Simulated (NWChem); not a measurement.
# Excited-state calculation, with input and output: RbI (part 1 of 2)

- system: RbI
- method: TDA (CAM-B3LYP)/def2-TZVP, RKS, core potentials def2-TZVP (NWChem 7.3.0)

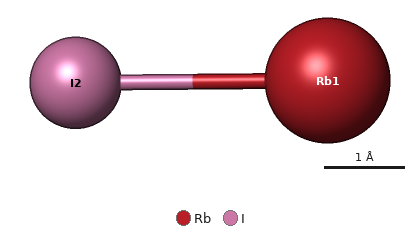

**Figure 1.** The input geometry (ball-and-stick view, seen at a tilt; atoms are numbered from 1 in the order of the input). Sticks mark near contacts.

**Input file**
```
echo
START irb
TITLE "RbI"
memory stack 880 mb heap 220 mb global 1100 mb
GEOMETRY units au noautosym nocenter noautoz
 Rb  0.00000000  0.00000000  0.00000000
 I   0.00000000  0.00000000  6.00343124
END
BASIS spherical bse
 * library def2-TZVP
END
ECP bse
 Rb library def2-TZVP
 I library def2-TZVP
END
BASIS "cd basis" spherical
 * library "dgauss a1 dft coulomb fitting"
END
DFT
 xc xcamb88 1.00 lyp 0.81 vwn_5 0.19 hfexch 1.00
 cam 0.33 cam_alpha 0.19 cam_beta 0.46
 grid fine
 convergence energy 1e-08
 direct
 maxiter 100
 mulliken
 noprint "final vectors analysis"
END
TDDFT
 cis
 nroots 4
 notriplet
END
TASK tddft energy
```

Run as:
```bash
nwchem irb.nw > irb.out
```

**Log**
```
============================== echo of input deck ==============================
echo
START irb
TITLE "RbI"
memory stack 880 mb heap 220 mb global 1100 mb
GEOMETRY units au noautosym nocenter noautoz
 Rb  0.00000000  0.00000000  0.00000000
 I   0.00000000  0.00000000  6.00343124
END
BASIS spherical bse
 * library def2-TZVP
END
ECP bse
 Rb library def2-TZVP
 I library def2-TZVP
END
BASIS "cd basis" spherical
 * library "dgauss a1 dft coulomb fitting"
END
DFT
 xc xcamb88 1.00 lyp 0.81 vwn_5 0.19 hfexch 1.00
 cam 0.33 cam_alpha 0.19 cam_beta 0.46
 grid fine
 convergence energy 1e-08
 direct
 maxiter 100
 mulliken
 noprint "final vectors analysis"
END
TDDFT
 cis
 nroots 4
 notriplet
END
TASK tddft energy
================================================================================

             Northwest Computational Chemistry Package (NWChem) 7.3.0
             --------------------------------------------------------

           Job information
           ---------------

    nwchem branch   = 7.3.0
    use scalapack   = T
    input           = irb.nw
    prefix          = irb.
    data base       = ./irb.db
    status          = startup
    nproc           =        1

           Memory information
           ------------------

    heap     =     28835840 doubles =      220.0 Mbytes
    stack    =    115343357 doubles =      880.0 Mbytes
    global   =    144179200 doubles =     1100.0 Mbytes (distinct from heap & stack)
    total    =    288358397 doubles =     2200.0 Mbytes
    verify   = yes
    hardfail = no

           Directory information
           ---------------------

  0 permanent = .
  0 scratch   = .

                                NWChem Input Module
                                -------------------

                                        RbI
                                        ---

                             Geometry "geometry" -> ""
                             -------------------------

 Output coordinates in a.u. (scale by  1.000000000 to convert to a.u.)

  No.       Tag          Charge          X              Y              Z
 ---- ---------------- ---------- -------------- -------------- --------------
    1 Rb                  37.0000     0.00000000     0.00000000     0.00000000
    2 I                   53.0000     0.00000000     0.00000000     6.00343124

      Atomic Mass
      -----------

      Rb                84.911700
      I                126.900400

 Effective nuclear repulsion energy (a.u.)     326.6465328917

            Nuclear Dipole moment (a.u.)
            ----------------------------
        X                 Y               Z
 ---------------- ---------------- ----------------
     0.0000000000     0.0000000000   318.1818557200

            XYZ format geometry
            -------------------
     2
 geometry
 Rb                    0.00000000     0.00000000     0.00000000
 I                     0.00000000     0.00000000     3.17687923

 ==============================================================================
                                internuclear distances
 ------------------------------------------------------------------------------
       center one      |      center two      | atomic units |       a.u.
 ------------------------------------------------------------------------------
    2 I                |   1 Rb               |     6.00343  |     6.00343
 ------------------------------------------------------------------------------
                         number of included internuclear distances:          1
 ==============================================================================

 Summary of "ao basis" -> "" (spherical)
 ------------------------------------------------------------------------------
       Tag                 Description            Shells   Functions and Types
 ---------------- ------------------------------  ------  ---------------------
 *                         def2-TZVP                  on all atoms

                 ECP       "ecp basis" -> "" (cartesian)
                -----
  [basis functions not shown]

 Summary of "cd basis" -> "" (spherical)
 ------------------------------------------------------------------------------
       Tag                 Description            Shells   Functions and Types
 ---------------- ------------------------------  ------  ---------------------
 *                dgauss a1 dft coulomb fitting       on all atoms

                                 NWChem DFT Module
                                 -----------------

                                        RbI

                      Basis "ao basis" -> "ao basis" (spherical)
                      -----
  [basis functions not shown]

 Summary of "ao basis" -> "ao basis" (spherical)
 ------------------------------------------------------------------------------
       Tag                 Description            Shells   Functions and Types
 ---------------- ------------------------------  ------  ---------------------
 Rb                        def2-TZVP                13       33   6s4p3d
 I                         def2-TZVP                16       50   6s5p3d2f

                      Basis "cd basis" -> "cd basis" (spherical)
                      -----
  [basis functions not shown]

 Summary of "cd basis" -> "cd basis" (spherical)
 ------------------------------------------------------------------------------
       Tag                 Description            Shells   Functions and Types
 ---------------- ------------------------------  ------  ---------------------
 Rb               dgauss a1 dft coulomb fitting     22       54   11s6p5d
 I                dgauss a1 dft coulomb fitting     20       50   10s5p5d

 Summary of "ao basis" -> "ao basis" (spherical)
 ------------------------------------------------------------------------------
       Tag                 Description            Shells   Functions and Types
 ---------------- ------------------------------  ------  ---------------------
 Rb                        def2-TZVP                13       33   6s4p3d
 I                         def2-TZVP                16       50   6s5p3d2f

  int_init: cando_txs set to always be  F
  Caching 1-el integrals
  itol2e modified to match energy
  convergence criterion.
  tol_rho modified to match energy
  convergence criterion.

            General Information
            -------------------
          SCF calculation type: DFT
          Wavefunction type:  closed shell.
          No. of atoms     :     2
          No. of electrons :    34
           Alpha electrons :    17
            Beta electrons :    17
          Charge           :     0
          Spin multiplicity:     1
          Use of symmetry is: off; symmetry adaption is: off
          Maximum number of iterations: 100
          This is a Direct SCF calculation.
          AO basis - number of functions:    83
                     number of shells:    29
          A Charge density fitting basis will be used.
          CD basis - number of functions:   104
                     number of shells:    42
          Convergence on energy requested:  1.00D-08
          Convergence on density requested:  1.00D-05
          Convergence on gradient requested:  5.00D-04

              XC Information
              --------------
                     Hartree-Fock (Exact) Exchange  1.000
                   CAM-Becke88 Exchange Functional  1.000
                      VWN V Correlation Functional  0.190 local
              Lee-Yang-Parr Correlation Functional  0.810

           Range-Separation Parameters
           ---------------------------
           Alpha           :  0.19
           Beta            :  0.46
           Gamma           :  0.33
           Short-Range HF  :     F

             Grid Information
             ----------------
          Grid used for XC integration:  fine
          Radial quadrature: Mura-Knowles
          Angular quadrature: Lebedev.
          Tag              B.-S. Rad. Rad. Pts. Rad. Cut. Ang. Pts.
          ---              ---------- --------- --------- ---------
          Rb                  2.35      155          16.0       974
          I                   1.40      141          15.0       974
          Grid pruning is: on
          Number of quadrature shells:   296
          Spatial weights used:  Erf1

          Convergence Information
          -----------------------
          Convergence aids based upon iterative change in
          total energy or number of iterations.
          Levelshifting, if invoked, occurs when the
          HOMO/LUMO gap drops below (HL_TOL):  1.00D-02
          DIIS, if invoked, will attempt to extrapolate
          using up to (NFOCK): 10 stored Fock matrices.

                    Damping( 0%)  Levelshifting(0.5)       DIIS
                  --------------- ------------------- ---------------
          dE  on:    start            ASAP                start
          dE off:    2 iters        100 iters           100 iters

      Screening Tolerance Information
      -------------------------------
          Density screening/tol_rho:  1.00D-11
          AO Gaussian exp screening on grid/accAOfunc:  18
          CD Gaussian exp screening on grid/accCDfunc:  20
          XC Gaussian exp screening on grid/accXCfunc:  20
          Schwarz screening/accCoul:  1.00D-09

      Superposition of Atomic Density Guess
      -------------------------------------

 Sum of atomic energies:        -374.62636694

      Non-variational initial energy
      ------------------------------

 Total energy =    -320.387707
 1-e energy   =    -631.477260
 2-e energy   =     273.610986
 HOMO         =      -0.359537
 LUMO         =      -0.044320

   Time after variat. SCF:      0.6

      3 Center 2 Electron Integral Information
      ----------------------------------------
          Maximum number of 3-center 2e- integrals is:          716456.
            This is reduced with Schwarz screening to:          712192.
            Incore requires a per proc buffer size of:          540177.
          Minimum dble words available (all nodes) is:       144165068
                   This is reduced (for later use) to:       143536890
                      proc 0 Suggested buffer size is:          540177
                         Max Suggested buffer size is:          540177
                              no. integral batches is:            1000

          Incore memory use for 3-center 2e- integrals is turned off.

     ---------------------------------------------
      Total Density - Mulliken Population Analysis
     ---------------------------------------------

    Atom       Charge   Shell Charges
 -----------   ------   -------------------------------------------------------
    1 Rb   9     8.07   0.03 -0.29  1.42  0.83  0.04  0.00  4.82  1.16  0.02  0.00  0.02  0.01  0.00
    2 I   25    25.93   0.19 -0.77  1.58  1.01  1.11  0.87 -0.49  6.46  1.47  3.22  1.28  9.23  0.76  0.02  0.00  0.00
   Time prior to 1st pass:      0.6

 Grid_pts file          = ./irb.gridpts.0
 Record size in doubles =  12289        No. of grid_pts per rec  =   3070
 Max. records in memory =    105        Max. recs in file   = *********
```

Time and hardware: the NWChem run behind this (2 atoms in its input) took 2 min of wall time on one thread of Intel Xeon 6975P-C (Granite Rapids). The host was shared, so the time is rough.
